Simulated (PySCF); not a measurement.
## Electronic structure of C5H8BN (B(py)H3) in real space

Input file:

```
{"job": {"kind": "uv", "xc": "wB97X-D", "basis": "def2-SVPD", "ip": false, "nstates": 10}, "charge": 0, "multiplicity": 1}
B     -0.013128    -0.003760    -2.260731
N      0.011898    -0.032102    -0.661325
C      1.032130     0.516878     0.012106
C      1.059480     0.560757     1.398771
C     -0.002108     0.012326     2.112995
C     -1.056024    -0.561184     1.405562
C     -1.011664    -0.566904     0.019178
H      1.832430     0.921930    -0.608575
H      1.911475     1.017660     1.904535
H     -0.006860     0.028018     3.204923
H     -1.909564    -1.008101     1.917333
H     -1.799758    -1.004294    -0.595869
H      1.153822     0.036045    -2.627896
H     -0.625708     1.018439    -2.559167
H     -0.609201    -1.011808    -2.617842
```

Command:

```sh
OMP_NUM_THREADS=1 python probes_run.py task.json out
```

Geometry: PBE0-D3(BJ)/def2-SVP.

All numbers below come from wB97X-D/def2-SVPD, SCF density, gas phase (PySCF).

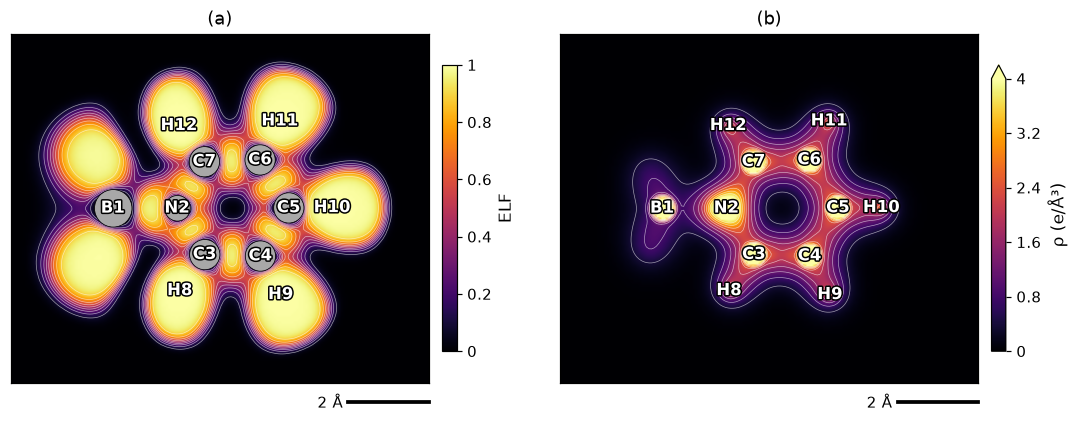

Figure 1. (a) electron localisation function; (b) total electron density on the plane of atoms C3, N2 and C7. Grey discs cover the atomic cores in the ELF map.

What do the fields say about this system?

- Atoms in the plane: B, N, C and H.
- C–N (1.34 Å): ρ is about 2.4 e/Å³ halfway; the ELF peaks at about 0.90 between the atoms, as expected for localised, covalent bonding.
- C–C (1.39 Å): the density is about 2.1 e/Å³ at the midpoint; the ELF peaks at about 0.95 between the atoms; a covalent bond.
- B–N (1.60 Å): the density is about 1.3 e/Å³ at the midpoint; the ELF peaks at about 0.95 between the atoms: a polar covalent bond.
- C–H (1.09 Å): ρ is about 2.1 e/Å³ halfway; the ELF climbs to about 1 towards the hydrogen, as it does in any bond to H: an ordinary covalent bond to hydrogen.

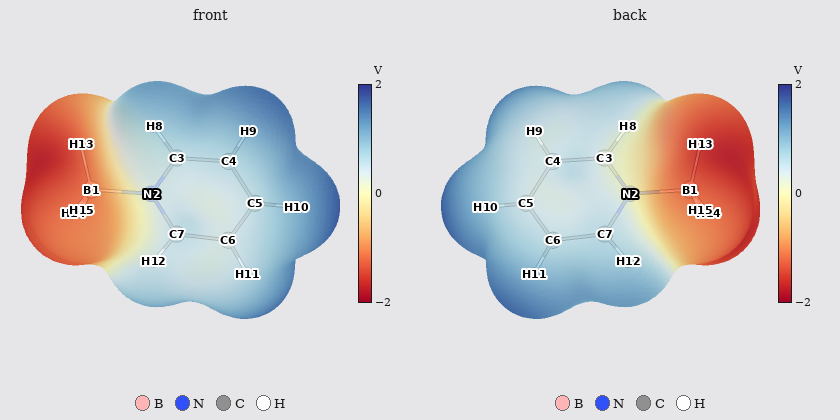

Figure 2. The electrostatic potential painted on the density surface at 0.002 e/bohr³, seen from the front and from behind; the colour scale runs from red (negative) to blue (positive).

Describe the electrostatic potential map.

The most negative region (about −1.7 V) lies over H14, the most positive (about +1.7 V) over H10.

How polar is the molecule by this calculation?

Its dipole moment is 6.75 D.

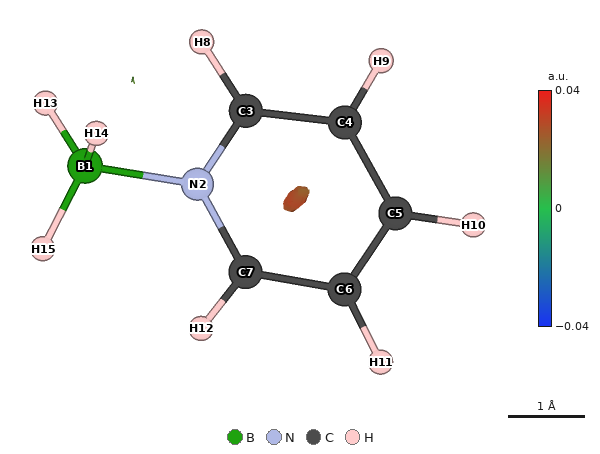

Figure 3. Non-covalent interaction (NCI) plot: the surface where the reduced density gradient is 0.4, for densities under 0.05 a.u., coloured by sign(λ₂)ρ; seen at an oblique angle.

Identify the weak interactions.

Inside the ring or cage of N2, C3, C4, C5, C6 and C7: steric crowding (red).

The TDDFT wB97X-D/def2-SVPD run behind this (15 atoms in its input) took 1.7 min on one thread of AMD EPYC, with a peak memory of 0.92 GiB. The host was shared with other jobs.
